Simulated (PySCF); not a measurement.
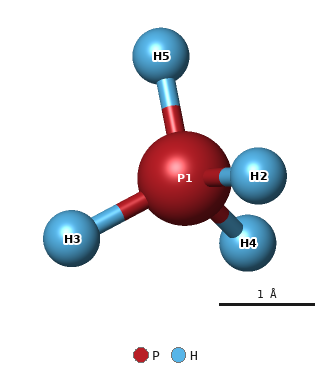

Figure 1. The input geometry (ball-and-stick view, seen at a tilt; atoms are numbered from 1 in the order of the input).

# Molecular dynamics, with input and output: PH4 (charge +1)

The run: molecular dynamics of PH4 (phosphonium), charge +1, SMILES [PH4+]. Method and program: HF/6-311G*, RHF, dispersion D4, sfX2C (PySCF 2.14.0).

The geometry comes from this level: GFN2-xTB. Figures and captions count atoms from 1; the log counts them from 0 in places.

**Log**
```
converged SCF energy = -343.540826029744
energy -9348.222031 eV
Time[ps]      Etot[eV]     Epot[eV]     Ekin[eV]    T[K]
converged SCF energy = -343.540826029744
--------------- DFsfX2C1eRHF_Scanner gradients ---------------
         x                y                z
0 P     0.0000046756     0.0000191863     0.0000742919
1 H    -0.0042089618     0.0001822616    -0.0006682488
2 H     0.0019108319     0.0031492689    -0.0021254920
3 H     0.0008165624     0.0004175633     0.0040936863
4 H     0.0014768919    -0.0037682801    -0.0013742373
----------------------------------------------
0.0000       -9348.1191   -9348.2220       0.1030   159.3
converged SCF energy = -343.540790490411
--------------- DFsfX2C1eRHF_Scanner gradients ---------------
         x                y                z
0 P     0.0060409341     0.0004693820    -0.0001814783
1 H    -0.0065815413    -0.0003420183    -0.0018260218
2 H     0.0001301153     0.0014446169    -0.0002867343
3 H     0.0008603683     0.0010658890     0.0036186172
4 H    -0.0004498764    -0.0026378696    -0.0013243828
----------------------------------------------
0.0005       -9348.1191   -9348.2211       0.1020   157.8
converged SCF energy = -343.540627341098
--------------- DFsfX2C1eRHF_Scanner gradients ---------------
         x                y                z
0 P     0.0117990626     0.0007790232    -0.0003471594
1 H    -0.0085305240    -0.0008532804    -0.0028824811
2 H    -0.0016731688    -0.0002606679     0.0015504879
3 H     0.0008509007     0.0016805011     0.0028995313
4 H    -0.0024462706    -0.0013455761    -0.0012203787
----------------------------------------------
0.0010       -9348.1190   -9348.2166       0.0976   151.0
converged SCF energy = -343.540354423057
--------------- DFsfX2C1eRHF_Scanner gradients ---------------
         x                y                z
0 P     0.0169363422     0.0009373480    -0.0003604826
1 H    -0.0098792795    -0.0013565452    -0.0038076958
2 H    -0.0034039624    -0.0018323062     0.0032827520
3 H     0.0007932370     0.0022588299     0.0019852099
4 H    -0.0044463373    -0.0000073266    -0.0010997835
----------------------------------------------
0.0015       -9348.1190   -9348.2092       0.0902   139.6
converged SCF energy = -343.540002538039
--------------- DFsfX2C1eRHF_Scanner gradients ---------------
         x                y                z
0 P     0.0211616240     0.0009527590    -0.0001803616
1 H    -0.0104961268    -0.0018577810    -0.0045823063
2 H    -0.0049787993    -0.0031599649     0.0048224113
3 H     0.0006954216     0.0027995790     0.0009374306
4 H    -0.0063821195     0.0012654079    -0.0009971739
----------------------------------------------
0.0020       -9348.1189   -9348.1996       0.0807   124.9
converged SCF energy = -343.539608568952
--------------- DFsfX2C1eRHF_Scanner gradients ---------------
         x                y                z
0 P     0.0242632791     0.0008455924     0.0002148019
1 H    -0.0103134753    -0.0023617072    -0.0051987290
2 H    -0.0063289285    -0.0041597392     0.0061000323
3 H     0.0005676270     0.0033020986    -0.0001744035
4 H    -0.0081885023     0.0023737555    -0.0009417018
----------------------------------------------
0.0025       -9348.1189   -9348.1889       0.0700   108.4
converged SCF energy = -343.539208247198
--------------- DFsfX2C1eRHF_Scanner gradients ---------------
         x                y                z
0 P     0.0261252624     0.0006405979     0.0008307208
1 H    -0.0093382199    -0.0028696826    -0.0056605849
2 H    -0.0074012177    -0.0047732972     0.0070644007
3 H     0.0004212404     0.0037658320    -0.0012787163
4 H    -0.0098070653     0.0032365500    -0.0009558203
----------------------------------------------
0.0030       -9348.1188   -9348.1780       0.0592    91.6
converged SCF energy = -343.538830589078
--------------- DFsfX2C1eRHF_Scanner gradients ---------------
         x                y                z
0 P     0.0267291147     0.0003610144     0.0016610320
1 H    -0.0076506288    -0.0033782767    -0.0059805371
2 H    -0.0081577154    -0.0049653491     0.0076811945
3 H     0.0002679730     0.0041898969    -0.0023067247
4 H    -0.0111887434     0.0037927145    -0.0010549647
----------------------------------------------
0.0035       -9348.1188   -9348.1677       0.0489    75.7
converged SCF energy = -343.538495059669
--------------- DFsfX2C1eRHF_Scanner gradients ---------------
         x                y                z
0 P     0.0261431473     0.0000252822     0.0026901784
1 H    -0.0053920982    -0.0038789077    -0.0061771377
2 H    -0.0085747396    -0.0047208851     0.0079313363
3 H     0.0001190665     0.0045728254    -0.0031965276
4 H    -0.0122953760     0.0040016852    -0.0012478495
----------------------------------------------
0.0040       -9348.1188   -9348.1586       0.0398    61.6
converged SCF energy = -343.538211430959
--------------- DFsfX2C1eRHF_Scanner gradients ---------------
         x                y                z
0 P     0.0245030976    -0.0003534597     0.0038948991
1 H    -0.0027451109    -0.0043585811    -0.0062714779
2 H    -0.0086421927    -0.0040431996     0.0078097795
3 H    -0.0000153632     0.0049124533    -0.0038961712
4 H    -0.0131004308     0.0038427871    -0.0015370295
----------------------------------------------
0.0045       -9348.1188   -9348.1509       0.0321    49.7
converged SCF energy = -343.53798155593
--------------- DFsfX2C1eRHF_Scanner gradients ---------------
         x                y                z
0 P     0.0219900010    -0.0007656248     0.0052443667
1 H     0.0000896497    -0.0048014350    -0.0062843379
2 H    -0.0083635452    -0.0029532425     0.0073251626
3 H    -0.0001268412     0.0052059357    -0.0043657447
4 H    -0.0135892642     0.0033143666    -0.0019194468
----------------------------------------------
0.0050       -9348.1188   -9348.1446       0.0259    40.0
converged SCF energy = -343.53780211103
--------------- DFsfX2C1eRHF_Scanner gradients ---------------
         x                y                z
0 P     0.0188105115    -0.0012020884     0.0066992770
1 H     0.0029142555    -0.0051906136    -0.0062342420
2 H    -0.0077566237    -0.0014903773     0.0065004298
3 H    -0.0002089207     0.0054498537    -0.0045786775
4 H    -0.0137592226     0.0024332255    -0.0023867872
----------------------------------------------
0.0055       -9348.1188   -9348.1397       0.0210    32.4
converged SCF energy = -343.537667591001
--------------- DFsfX2C1eRHF_Scanner gradients ---------------
         x                y                z
0 P     0.0151829616    -0.0016507292     0.0082103078
1 H     0.0055493060    -0.0055100155    -0.0061365004
2 H    -0.0068550336     0.0002858010     0.0053741853
3 H    -0.0002574835     0.0056403815    -0.0045224218
4 H    -0.0136197505     0.0012345623    -0.0029255710
----------------------------------------------
0.0060       -9348.1188   -9348.1361       0.0173    26.8
converged SCF energy = -343.537573166385
--------------- DFsfX2C1eRHF_Scanner gradients ---------------
         x                y                z
0 P     0.0113291950    -0.0020936778     0.0097170925
1 H     0.0078436382    -0.0057455602    -0.0060030708
2 H    -0.0057095317     0.0022934789     0.0040021142
3 H    -0.0002707690     0.0057734696    -0.0041989098
4 H    -0.0131925325    -0.0002277105    -0.0035172262
----------------------------------------------
0.0065       -9348.1188   -9348.1335       0.0147    22.8
converged SCF energy = -343.537517156762
--------------- DFsfX2C1eRHF_Scanner gradients ---------------
         x                y                z
0 P     0.0074726672    -0.0025054961     0.0111467288
1 H     0.0096777957    -0.0058860937    -0.0058429353
2 H    -0.0043891761     0.0044271382     0.0024580271
3 H    -0.0002498929     0.0058450749    -0.0036242655
4 H    -0.0125113939    -0.0018806233    -0.0041375550
----------------------------------------------
0.0070       -9348.1188   -9348.1320       0.0132    20.4
converged SCF energy = -343.537502765808
--------------- DFsfX2C1eRHF_Scanner gradients ---------------
         x                y                z
0 P     0.0038360907    -0.0028539295     0.0124160197
1 H     0.0109641268    -0.0059236316    -0.0056627973
2 H    -0.0029800030     0.0065589965     0.0008326372
3 H    -0.0001985547     0.0058513679    -0.0028287435
4 H    -0.0116216599    -0.0036328033    -0.0047571162
----------------------------------------------
0.0075       -9348.1188   -9348.1316       0.0128    19.8
[[ 4.58000e-03 -5.10000e-04  3.83000e-03]
 [ 1.39781e+00 -1.13840e-01  1.43010e-01]
 [-6.68890e-01 -9.77500e-01  7.04460e-01]
 [-2.71520e-01 -7.81300e-02 -1.35551e+00]
 [-5.98570e-01  1.18513e+00  3.91750e-01]]
```

**Trajectory as extended XYZ (Å, eV, eV/Å), 16 frames, from step=0 to step=15**
```
5
Properties=species:S:1:pos:R:3:forces:R:3 step=0 time_fs=0.0 energy=-9348.22203
P     0.0000    0.0000    0.0001   -0.0002  -0.0010  -0.0038
H     1.3575   -0.0613    0.2104    0.2164  -0.0094   0.0344
H    -0.6173   -1.0160    0.6910   -0.0983  -0.1619   0.1093
H    -0.2619   -0.1338   -1.3433   -0.0420  -0.0215  -0.2105
H    -0.4783    1.2111    0.4418   -0.0759   0.1938   0.0707
5
Properties=species:S:1:pos:R:3:forces:R:3 step=1 time_fs=0.5 energy=-9348.22106
P     0.0008    0.0000    0.0003   -0.3106  -0.0241   0.0093
H     1.3545   -0.0670    0.2020    0.3384   0.0176   0.0939
H    -0.6251   -1.0154    0.6959   -0.0067  -0.0743   0.0147
H    -0.2621   -0.1273   -1.3443   -0.0442  -0.0548  -0.1861
H    -0.4927    1.2104    0.4373    0.0231   0.1356   0.0681
5
Properties=species:S:1:pos:R:3:forces:R:3 step=2 time_fs=1.0 energy=-9348.21662
P     0.0016   -0.0001    0.0006   -0.6067  -0.0401   0.0179
H     1.3524   -0.0726    0.1938    0.4387   0.0439   0.1482
H    -0.6329   -1.0149    0.7008    0.0860   0.0134  -0.0797
H    -0.2624   -0.1209   -1.3457   -0.0438  -0.0864  -0.1491
H    -0.5072    1.2100    0.4330    0.1258   0.0692   0.0628
5
Properties=species:S:1:pos:R:3:forces:R:3 step=3 time_fs=1.5 energy=-9348.20920
P     0.0024   -0.0001    0.0009   -0.8709  -0.0482   0.0185
H     1.3513   -0.0781    0.1859    0.5080   0.0698   0.1958
H    -0.6405   -1.0144    0.7055    0.1750   0.0942  -0.1688
H    -0.2629   -0.1148   -1.3475   -0.0408  -0.1162  -0.1021
H    -0.5213    1.2097    0.4288    0.2286   0.0004   0.0566
5
Properties=species:S:1:pos:R:3:forces:R:3 step=4 time_fs=2.0 energy=-9348.19962
P     0.0031   -0.0001    0.0012   -1.0882  -0.0490   0.0093
H     1.3515   -0.0834    0.1785    0.5397   0.0955   0.2356
H    -0.6477   -1.0136    0.7099    0.2560   0.1625  -0.2480
H    -0.2634   -0.1089   -1.3496   -0.0358  -0.1440  -0.0482
H    -0.5349    1.2095    0.4247    0.3282  -0.0651   0.0513
5
Properties=species:S:1:pos:R:3:forces:R:3 step=5 time_fs=2.5 energy=-9348.18890
P     0.0037   -0.0002    0.0015   -1.2477  -0.0435  -0.0110
H     1.3529   -0.0885    0.1716    0.5303   0.1214   0.2673
H    -0.6543   -1.0125    0.7136    0.3254   0.2139  -0.3137
H    -0.2641   -0.1034   -1.3517   -0.0292  -0.1698   0.0090
H    -0.5477    1.2091    0.4208    0.4211  -0.1221   0.0484
5
Properties=species:S:1:pos:R:3:forces:R:3 step=6 time_fs=3.0 energy=-9348.17801
P     0.0042   -0.0002    0.0018   -1.3434  -0.0329  -0.0427
H     1.3556   -0.0933    0.1654    0.4802   0.1476   0.2911
H    -0.6601   -1.0109    0.7166    0.3806   0.2455  -0.3633
H    -0.2648   -0.0982   -1.3538   -0.0217  -0.1936   0.0658
H    -0.5595    1.2084    0.4170    0.5043  -0.1664   0.0491
5
Properties=species:S:1:pos:R:3:forces:R:3 step=7 time_fs=3.5 energy=-9348.16773
P     0.0046   -0.0002    0.0021   -1.3745  -0.0186  -0.0854
H     1.3595   -0.0978    0.1599    0.3934   0.1737   0.3075
H    -0.6650   -1.0086    0.7187    0.4195   0.2553  -0.3950
H    -0.2655   -0.0936   -1.3558   -0.0138  -0.2155   0.1186
H    -0.5701    1.2073    0.4133    0.5753  -0.1950   0.0542
5
Properties=species:S:1:pos:R:3:forces:R:3 step=8 time_fs=4.0 energy=-9348.15860
P     0.0049   -0.0003    0.0024   -1.3443  -0.0013  -0.1383
H     1.3642   -0.1018    0.1551    0.2773   0.1995   0.3176
H    -0.6689   -1.0058    0.7199    0.4409   0.2428  -0.4078
H    -0.2663   -0.0894   -1.3575   -0.0061  -0.2351   0.1644
H    -0.5793    1.2057    0.4097    0.6323  -0.2058   0.0642
5
Properties=species:S:1:pos:R:3:forces:R:3 step=9 time_fs=4.5 energy=-9348.15088
P     0.0051   -0.0003    0.0027   -1.2600   0.0182  -0.2003
H     1.3697   -0.1054    0.1511    0.1412   0.2241   0.3225
H    -0.6717   -1.0024    0.7201    0.4444   0.2079  -0.4016
H    -0.2671   -0.0859   -1.3588    0.0008  -0.2526   0.2003
H    -0.5870    1.2037    0.4063    0.6737  -0.1976   0.0790
5
Properties=species:S:1:pos:R:3:forces:R:3 step=10 time_fs=5.0 energy=-9348.14463
P     0.0052   -0.0004    0.0030   -1.1308   0.0394  -0.2697
H     1.3755   -0.1084    0.1478   -0.0046   0.2469   0.3232
H    -0.6735   -0.9984    0.7193    0.4301   0.1519  -0.3767
H    -0.2679   -0.0829   -1.3596    0.0065  -0.2677   0.2245
H    -0.5931    1.2012    0.4031    0.6988  -0.1704   0.0987
5
Properties=species:S:1:pos:R:3:forces:R:3 step=11 time_fs=5.5 energy=-9348.13975
P     0.0052   -0.0004    0.0032   -0.9673   0.0618  -0.3445
H     1.3813   -0.1108    0.1454   -0.1499   0.2669   0.3206
H    -0.6742   -0.9942    0.7176    0.3989   0.0766  -0.3343
H    -0.2687   -0.0806   -1.3598    0.0107  -0.2802   0.2354
H    -0.5975    1.1982    0.4001    0.7075  -0.1251   0.1227
5
Properties=species:S:1:pos:R:3:forces:R:3 step=12 time_fs=6.0 energy=-9348.13609
P     0.0051   -0.0004    0.0034   -0.7807   0.0849  -0.4222
H     1.3867   -0.1126    0.1437   -0.2854   0.2833   0.3156
H    -0.6740   -0.9897    0.7151    0.3525  -0.0147  -0.2764
H    -0.2694   -0.0789   -1.3595    0.0132  -0.2900   0.2326
H    -0.6002    1.1950    0.3974    0.7004  -0.0635   0.1504
5
Properties=species:S:1:pos:R:3:forces:R:3 step=13 time_fs=6.5 energy=-9348.13352
P     0.0050   -0.0005    0.0036   -0.5826   0.1077  -0.4997
H     1.3914   -0.1137    0.1427   -0.4033   0.2954   0.3087
H    -0.6730   -0.9853    0.7120    0.2936  -0.1179  -0.2058
H    -0.2702   -0.0779   -1.3587    0.0139  -0.2969   0.2159
H    -0.6013    1.1916    0.3951    0.6784   0.0117   0.1809
5
Properties=species:S:1:pos:R:3:forces:R:3 step=14 time_fs=7.0 energy=-9348.13199
P     0.0048   -0.0005    0.0037   -0.3843   0.1288  -0.5732
H     1.3952   -0.1142    0.1425   -0.4977   0.3027   0.3005
H    -0.6712   -0.9811    0.7084    0.2257  -0.2277  -0.1264
H    -0.2709   -0.0777   -1.3573    0.0129  -0.3006   0.1864
H    -0.6007    1.1883    0.3931    0.6434   0.0967   0.2128
5
Properties=species:S:1:pos:R:3:forces:R:3 step=15 time_fs=7.5 energy=-9348.13160
P     0.0046   -0.0005    0.0038   -0.1973   0.1468  -0.6385
H     1.3978   -0.1138    0.1430   -0.5638   0.3046   0.2912
H    -0.6689   -0.9775    0.7045    0.1532  -0.3373  -0.0428
H    -0.2715   -0.0781   -1.3555    0.0102  -0.3009   0.1455
H    -0.5986    1.1851    0.3918    0.5976   0.1868   0.2446
```

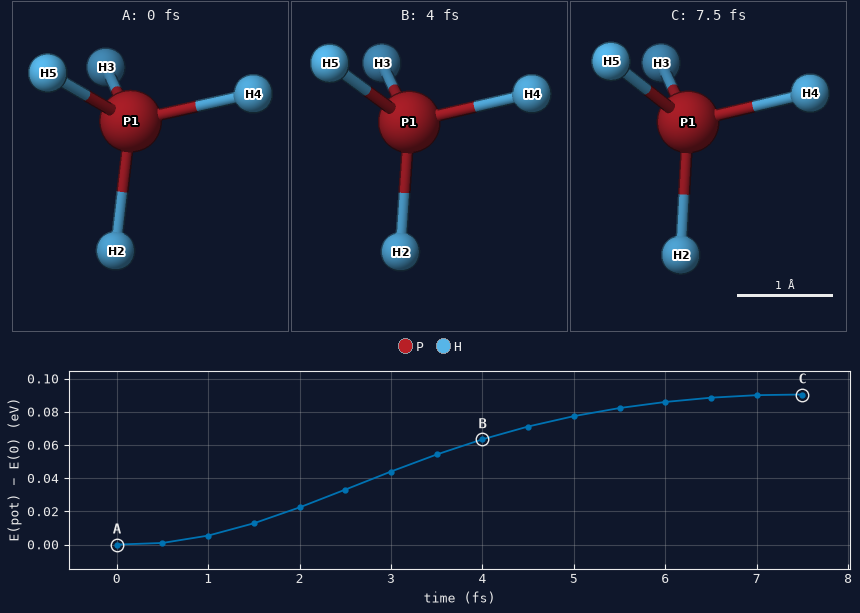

Figure 2. Frames of the molecular dynamics (ball-and-stick, seen at a tilt) above the curves, on which the letters mark them. The trajectory kept here has 16 frames over 7.5 fs. The potential energy ends 0.090 eV above its first value. After an unweighted best fit of the last frame on the first, the root-mean-square displacement is 0.07 Å.

This output came from the following input.

**Input file (input.py)**
```python
import numpy
import pyscf.grad
from pyscf import gto, scf
from ase import units
from ase.md.velocitydistribution import MaxwellBoltzmannDistribution, Stationary, ZeroRotation
from ase.md.verlet import VelocityVerlet
from pyscf.pbc.tools.pyscf_ase import PySCF, ase_atoms_to_pyscf
from ase.io import read

atoms = read('start.xyz')

mol = gto.Mole()
mol.atom = ase_atoms_to_pyscf(atoms)
mol.verbose = 3
mol.spin = 0
mol.max_memory = 1860
mol.basis = '6-311g*'
mol.charge = 1
mol.build()

calc0 = scf.RHF(mol)
calc0 = calc0.sfx2c1e()
calc0 = calc0.density_fit(auxbasis='cc-pvtz-jkfit')
calc0.disp = 'd4'
atoms.calc = PySCF(method=calc0)

e_ev = atoms.get_potential_energy()
print('energy %.6f eV' % e_ev)
rng = numpy.random.RandomState(873)
MaxwellBoltzmannDistribution(atoms, temperature_K=200, rng=rng)
Stationary(atoms)
ZeroRotation(atoms)
dyn = VelocityVerlet(atoms, 0.5 * units.fs, trajectory='md.traj', logfile='-')
dyn.run(15)
print(atoms.get_positions().round(5))
```

**File start.xyz**
```
5

P     -0.000020     0.000000     0.000050
H      1.357460    -0.061330     0.210450
H     -0.617320    -1.016050     0.691010
H     -0.261860    -0.133750    -1.343340
H     -0.478250     1.211140     0.441830
```

Command:
```bash
OMP_NUM_THREADS=1 python input.py
```

**Key numbers**

- outcome: finished
- trajectory: 16 frames kept, 7.5 fs
- basis functions (step not recorded): 38
- hardware: 1 thread of AMD EPYC (Zen 3), 192 GiB of memory available, shared host
- wall time: 4.5 s
- peak memory: 0.14 GiB

**Notes**

So short a trajectory is not equilibrated.
